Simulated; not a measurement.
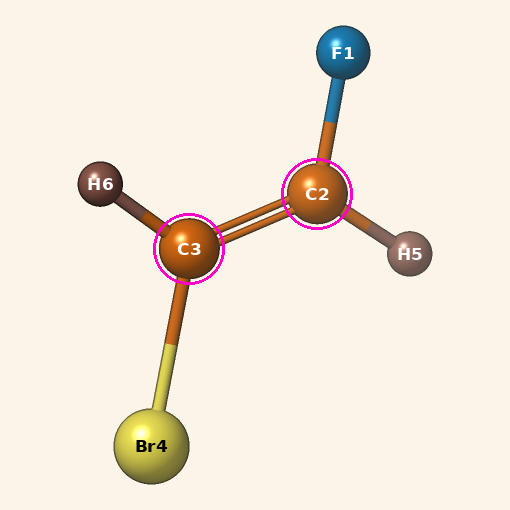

Distant atoms are faded towards the background colour. Circles mark the stereogenic atoms. The computed structure is the end point of a PBE0-D4/def2-TZVP optimisation.

> Give the R/S and E/Z labels.

C2=C3: E.

> Give a SMILES with the stereochemistry.

F/C=C/Br

Timing: the PBE0-D4/def2-TZVP relaxation behind this (6 atoms in its input) took 26 s on 2 threads of Arm Neoverse V1. The host was shared with other jobs. The program was a development build.
